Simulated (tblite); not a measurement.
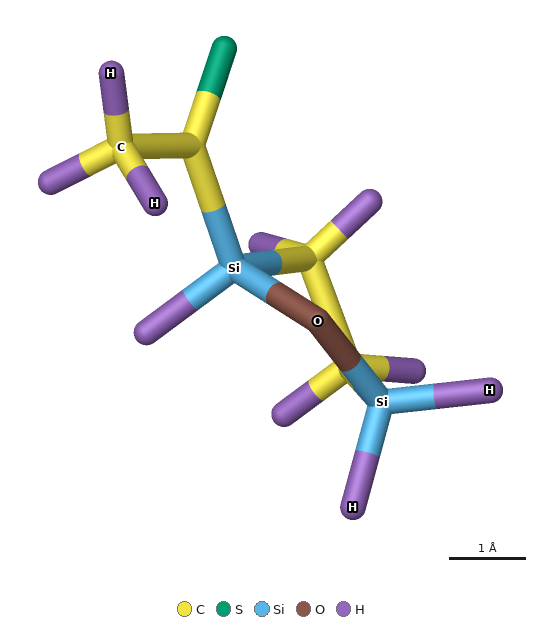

Figure 1. The structure as given in the input (stick view, seen at a tilt). Bond lengths as drawn: C–C 1.52 to 1.53 Å, C–H 1.08 to 1.12 Å, C–S 1.46 Å, C–Si 1.83 to 1.87 Å, H–Si 1.45 to 1.47 Å and O–Si 1.72 to 1.73 Å.

## Run report: C4H10OSSi2, geometry relaxation (part 1 of 2)

C4H10OSSi2, computed with GFN2-xTB geometry optimisation, gas phase (tblite 0.8.0).

It belongs to a series of runs on one base structure; here: H on Si replaced by C(S)CH3.

The input
```
{"job": {"kind": "relax", "xc": "GFN2-xTB", "basis": "xTB"}, "charge": 0, "multiplicity": 1}
C      3.022600     0.561400     0.667400
C      1.938000    -0.473900     0.447900
S      2.206800    -1.875500     0.768800
Si     0.336200     0.123800    -0.205400
C     -0.847500    -1.231100    -0.603100
C     -2.133100    -0.435800    -0.843000
Si    -2.109200     0.881800     0.477000
O     -0.482300     1.005700     1.032600
H      2.491700     1.404500     1.177000
H      3.860600     0.191000     1.241200
H      3.273600     0.943500    -0.341300
H      0.582300     0.971600    -1.361000
H     -0.603500    -1.728300    -1.561700
H     -0.972100    -2.009900     0.159700
H     -2.017700     0.072700    -1.837700
H     -3.027100    -1.074600    -0.810300
H     -2.574200     2.178900    -0.040000
H     -2.953900     0.500600     1.620300
```

The first line tells a small driver script what to run in tblite; the rest is the geometry in Å.

Launched with:
```bash
OMP_NUM_THREADS=1 python <driver script> task.json out
```

Output
```
step      E/eV     max force
  0    -664.96160   10.715
  1    -665.60600    5.640
  2    -665.96113    2.776
  3    -666.10724    1.487
  4    -666.15563    0.749
  5    -666.24085    0.354
  6    -666.25858    0.367
  7    -666.28033    0.334
  8    -666.29506    0.238
  9    -666.30945    0.307
 10    -666.32059    0.286
 11    -666.33021    0.230
 12    -666.33749    0.208
 13    -666.34364    0.181
 14    -666.34917    0.178
 15    -666.35365    0.148
 16    -666.35691    0.146
 17    -666.35980    0.141
 18    -666.36293    0.158
 19    -666.36621    0.156
 20    -666.36916    0.117
 21    -666.37168    0.124
 22    -666.37416    0.114
 23    -666.37708    0.155
 24    -666.38044    0.139
 25    -666.38391    0.126
 26    -666.38731    0.128
 27    -666.39091    0.156
 28    -666.39487    0.193
 29    -666.39888    0.202
 30    -666.40250    0.169
 31    -666.40556    0.119
 32    -666.40827    0.111
 33    -666.41101    0.124
 34    -666.41415    0.178
 35    -666.41771    0.181
 36    -666.42106    0.140
 37    -666.42355    0.117
 38    -666.42558    0.122
 39    -666.42769    0.174
 40    -666.42963    0.149
 41    -666.43111    0.082
 42    -666.43225    0.076
 43    -666.43321    0.097
 44    -666.43410    0.114
 45    -666.43487    0.066
 46    -666.43542    0.051
 47    -666.43577    0.045
 48    -666.43635    0.064
 49    -666.43686    0.055
 50    -666.43724    0.033
 51    -666.43747    0.035
 52    -666.43770    0.032
 53    -666.43801    0.037
 54    -666.43834    0.037
 55    -666.43858    0.028
 56    -666.43870    0.025
 57    -666.43877    0.022
 58    -666.43883    0.020
 59    -666.43891    0.020
 60    -666.43900    0.022
 61    -666.43908    0.026
 62    -666.43915    0.027
 63    -666.43923    0.024
 64    -666.43934    0.029
 65    -666.43948    0.033
 66    -666.43964    0.032
 67    -666.43978    0.031
 68    -666.43992    0.030
 69    -666.44013    0.053
 70    -666.44047    0.071
 71    -666.44088    0.069
 72    -666.44124    0.047
 73    -666.44146    0.038
 74    -666.44163    0.040
 75    -666.44190    0.039
 76    -666.44222    0.046
 77    -666.44250    0.051
 78    -666.44268    0.048
 79    -666.44284    0.038
 80    -666.44300    0.027
 81    -666.44314    0.023
 82    -666.44324    0.024
 83    -666.44332    0.022
 84    -666.44341    0.035
 85    -666.44355    0.028
 86    -666.44371    0.019
 87    -666.44380    0.027
 88    -666.44388    0.025
 89    -666.44406    0.029
 90    -666.44427    0.030
 91    -666.44453    0.035
 92    -666.44475    0.046
 93    -666.44500    0.043
 94    -666.44534    0.042
 95    -666.44593    0.045
 96    -666.44624    0.049
 97    -666.44654    0.036
 98    -666.44676    0.034
 99    -666.44698    0.033
100    -666.44713    0.040
101    -666.44729    0.055
102    -666.44746    0.036
103    -666.44786    0.032
104    -666.44805    0.037
105    -666.44834    0.043
106    -666.44863    0.054
107    -666.44902    0.049
108    -666.44949    0.054
109    -666.44982    0.058
110    -666.45017    0.047
111    -666.45039    0.038
112    -666.45071    0.026
113    -666.45087    0.026
114    -666.45109    0.030
115    -666.45129    0.032
116    -666.45160    0.034
117    -666.45196    0.040
118    -666.45235    0.044
119    -666.45275    0.044
120    -666.45319    0.054
121    -666.45374    0.082
122    -666.45440    0.066
123    -666.45549    0.078
124    -666.45630    0.089
125    -666.45806    0.103
126    -666.45979    0.104
127    -666.46034    0.185
128    -666.46192    0.071
129    -666.46264    0.054
130    -666.46479    0.158
131    -666.46593    0.104
132    -666.46770    0.088
133    -666.46854    0.150
134    -666.46918    0.116
135    -666.47009    0.065
136    -666.47119    0.104
137    -666.47254    0.129
138    -666.47353    0.070
139    -666.47420    0.061
140    -666.47508    0.057
141    -666.47594    0.083
142    -666.47654    0.131
143    -666.47734    0.144
144    -666.47843    0.143
145    -666.47966    0.060
146    -666.48142    0.085
147    -666.48278    0.164
148    -666.48408    0.118
149    -666.48472    0.218
150    -666.48620    0.106
151    -666.48696    0.134
152    -666.48791    0.108
153    -666.48879    0.088
154    -666.49003    0.081
155    -666.49169    0.105
156    -666.49315    0.178
157    -666.49053    0.481
158    -666.49486    0.100
159    -666.49549    0.084
160    -666.49651    0.056
161    -666.49711    0.097
162    -666.49770    0.059
163    -666.49818    0.069
164    -666.49844    0.043
165    -666.49869    0.042
166    -666.49914    0.051
167    -666.49944    0.056
168    -666.50000    0.058
169    -666.50057    0.075
170    -666.50114    0.087
171    -666.50193    0.108
172    -666.50269    0.079
173    -666.50373    0.071
174    -666.50460    0.067
175    -666.50504    0.042
176    -666.50531    0.048
177    -666.50558    0.047
178    -666.50589    0.032
179    -666.50603    0.031
180    -666.50620    0.028
181    -666.50631    0.026
182    -666.50644    0.029
183    -666.50660    0.034
184    -666.50681    0.037
185    -666.50705    0.042
186    -666.50728    0.035
187    -666.50754    0.043
188    -666.50783    0.043
189    -666.50819    0.048
190    -666.50855    0.053
191    -666.50884    0.040
192    -666.50900    0.037
193    -666.50917    0.032
194    -666.50936    0.036
195    -666.50957    0.033
196    -666.50978    0.037
197    -666.51001    0.037
198    -666.51024    0.039
199    -666.51045    0.040
200    -666.51057    0.032
201    -666.51065    0.023
202    -666.51071    0.021
203    -666.51081    0.019
204    -666.51088    0.023
205    -666.51097    0.022
206    -666.51105    0.022
207    -666.51115    0.021
208    -666.51124    0.024
209    -666.51132    0.021
210    -666.51138    0.016
211    -666.51143    0.015
212    -666.51147    0.020
213    -666.51151    0.013
214    -666.51154    0.012
215    -666.51157    0.012
216    -666.51159    0.017
217    -666.51163    0.019
218    -666.51166    0.014
219    -666.51169    0.012
220    -666.51171    0.011
221    -666.51173    0.011
222    -666.51175    0.011
223    -666.51177    0.014
224    -666.51180    0.017
225    -666.51184    0.015
226    -666.51187    0.016
227    -666.51190    0.008
```

Trajectory as extended XYZ (Å, eV, eV/Å), 12 of the 228 frames kept, from step=0 to step=227
```
18
Properties=species:S:1:pos:R:3:forces:R:3 step=0 energy=-664.96160
C     3.0226    0.5614    0.6674   -1.5780   1.1660  -0.4960
C     1.9380   -0.4739    0.4479    0.1300   9.2780  -1.2770
S     2.2068   -1.8755    0.7688    1.6890 -10.3440   2.2270
Si    0.3362    0.1238   -0.2054   -0.5530   1.5510   1.3160
C    -0.8475   -1.2311   -0.6031   -0.5180  -0.9310  -1.2230
C    -2.1331   -0.4358   -0.8430    0.0540   0.0090  -0.4940
Si   -2.1092    0.8818    0.4770   -0.1180   1.2110   1.6070
O    -0.4823    1.0057    1.0326   -0.9540  -1.2560  -2.4900
H     2.4917    1.4045    1.1770    0.7590  -0.4450  -0.1550
H     3.8606    0.1910    1.2412    0.0880   0.0370  -0.1680
H     3.2736    0.9435   -0.3413    0.3260  -0.1820   0.6190
H     0.5823    0.9716   -1.3610    0.0100   0.2650  -0.1920
H    -0.6035   -1.7283   -1.5617    0.0780  -0.1620   0.5410
H    -0.9721   -2.0099    0.1597    0.0560   0.2730  -0.1570
H    -2.0177    0.0727   -1.8377   -0.4940  -0.6410   0.6950
H    -3.0271   -1.0746   -0.8103    0.2870   0.2960  -0.3660
H    -2.5742    2.1789   -0.0400    0.3620  -0.1560   0.0520
H    -2.9539    0.5006    1.6203    0.3760   0.0310  -0.0380
18
Properties=species:S:1:pos:R:3:forces:R:3 step=21 energy=-666.37168
C     3.0351    0.6071    0.7220    0.0470   0.0160   0.0180
C     1.9852   -0.4248    0.5475    0.0040  -0.0320  -0.0270
S     2.2964   -1.9903    0.8637   -0.0440   0.0310   0.0350
Si    0.3652    0.1073   -0.2643   -0.0180   0.0200  -0.0260
C    -0.9034   -1.2258   -0.7247    0.0070   0.0460  -0.0180
C    -2.2242   -0.4528   -0.8637    0.0220  -0.0350   0.0370
Si   -2.2072    0.8938    0.4998   -0.0410  -0.0630  -0.0680
O    -0.5803    0.9590    0.7667   -0.0050   0.0450  -0.0720
H     2.6460    1.4734    1.2545   -0.0730  -0.0290   0.0430
H     3.9019    0.2064    1.2405    0.0590  -0.0060   0.0520
H     3.3472    0.9606   -0.2615   -0.0080  -0.0130  -0.0330
H     0.7338    1.0089   -1.3666   -0.0260  -0.0420  -0.0270
H    -0.6864   -1.8032   -1.6230    0.0060   0.0200   0.0510
H    -0.9915   -1.9317    0.1075    0.0470  -0.0010  -0.1150
H    -2.2491    0.0247   -1.8489   -0.0150  -0.0070   0.1060
H    -3.0708   -1.1405   -0.8349   -0.0150   0.0790   0.0560
H    -2.5960    2.2073   -0.0008    0.0070  -0.0100   0.0050
H    -2.8108    0.5269    1.7745    0.0460  -0.0190  -0.0180
18
Properties=species:S:1:pos:R:3:forces:R:3 step=41 energy=-666.43111
C     2.9997    0.5950    0.8016   -0.0340  -0.0390   0.0130
C     1.9332   -0.4075    0.5537   -0.0450   0.0030  -0.0370
S     2.0936   -1.9406    1.0782   -0.0290   0.0400  -0.0240
Si    0.4144    0.1400   -0.4459   -0.0400  -0.0010  -0.0620
C    -0.8829   -1.1919   -0.8389    0.0090   0.0210   0.0070
C    -2.2490   -0.4898   -0.7835    0.0130  -0.0210  -0.0030
Si   -2.1387    0.9102    0.5058    0.0670   0.0180   0.0160
O    -0.5045    1.1345    0.4753    0.0270  -0.0330   0.0010
H     2.5866    1.4200    1.3839   -0.0030  -0.0060  -0.0260
H     3.8397    0.1542    1.3357    0.0200   0.0350  -0.0040
H     3.3389    1.0098   -0.1490   -0.0070  -0.0130   0.0470
H     0.8492    0.8944   -1.6285    0.0200   0.0130   0.0560
H    -0.7435   -1.6732   -1.8073    0.0260  -0.0320   0.0710
H    -0.8534   -1.9785   -0.0814    0.0440   0.0110  -0.0450
H    -2.4556   -0.0476   -1.7607   -0.0270  -0.0180  -0.0020
H    -3.0391   -1.2153   -0.5941   -0.0470   0.0270  -0.0140
H    -2.7104    2.1806    0.0792   -0.0050  -0.0080  -0.0100
H    -2.4871    0.5120    1.8642    0.0110   0.0030   0.0160
18
Properties=species:S:1:pos:R:3:forces:R:3 step=62 energy=-666.43915
C     2.9635    0.5842    0.8207    0.0020  -0.0010  -0.0020
C     1.9040   -0.4112    0.5278    0.0010  -0.0010  -0.0020
S     2.0090   -1.9343    1.0909    0.0020  -0.0120  -0.0160
Si    0.4262    0.1567   -0.5175    0.0050   0.0000   0.0010
C    -0.8709   -1.1846   -0.8658   -0.0120   0.0040  -0.0050
C    -2.2444   -0.5029   -0.7606   -0.0110  -0.0010   0.0050
Si   -2.0977    0.9114    0.5123   -0.0050  -0.0030   0.0020
O    -0.4736    1.1631    0.4087    0.0020   0.0040   0.0030
H     2.5236    1.4023    1.3929    0.0150   0.0010  -0.0010
H     3.7896    0.1462    1.3779   -0.0110   0.0120   0.0210
H     3.3338    1.0110   -0.1114    0.0010   0.0020   0.0000
H     0.8919    0.9301   -1.6701    0.0020  -0.0030  -0.0100
H    -0.7581   -1.6805   -1.8288    0.0090  -0.0010  -0.0040
H    -0.7916   -1.9642   -0.1050   -0.0050   0.0070  -0.0020
H    -2.5039   -0.0736   -1.7315    0.0120  -0.0160   0.0050
H    -3.0206   -1.2324   -0.5315   -0.0070   0.0010   0.0030
H    -2.7141    2.1617    0.0884   -0.0010   0.0000   0.0060
H    -2.3754    0.5233    1.8908    0.0010   0.0080  -0.0050
18
Properties=species:S:1:pos:R:3:forces:R:3 step=83 energy=-666.44332
C     2.9337    0.5860    0.8686    0.0060   0.0030   0.0000
C     1.9102   -0.4137    0.4759    0.0030  -0.0030   0.0220
S     2.0724   -1.9799    0.8899    0.0150   0.0020  -0.0010
Si    0.4278    0.1681   -0.5547   -0.0010   0.0000  -0.0100
C    -0.8720   -1.1820   -0.8600   -0.0020   0.0010   0.0060
C    -2.2488   -0.5108   -0.7328    0.0020  -0.0060  -0.0030
Si   -2.0819    0.9300    0.5073    0.0130   0.0020  -0.0010
O    -0.4629    1.1960    0.3580    0.0000  -0.0140   0.0030
H     2.4509    1.4367    1.3496   -0.0160  -0.0120  -0.0030
H     3.6843    0.1581    1.5307   -0.0020  -0.0010   0.0060
H     3.4236    0.9635   -0.0300   -0.0070   0.0100  -0.0070
H     0.8912    0.9179   -1.7225   -0.0020   0.0060  -0.0160
H    -0.7738   -1.6931   -1.8171   -0.0030   0.0120   0.0100
H    -0.7697   -1.9485   -0.0885   -0.0070  -0.0050  -0.0100
H    -2.5382   -0.1072   -1.7056    0.0030  -0.0020  -0.0040
H    -3.0104   -1.2431   -0.4663   -0.0090   0.0080   0.0020
H    -2.7242    2.1689    0.0886    0.0090  -0.0040  -0.0050
H    -2.3210    0.5592    1.8974    0.0000   0.0050   0.0120
```

Time and hardware: the GFN2-xTB geometry optimisation behind this (18 atoms in its input) took 3.8 s (wall time) on one thread of Arm Neoverse N1, with a peak memory of 0.18 GiB. The host was shared with other jobs, which can slow a run.
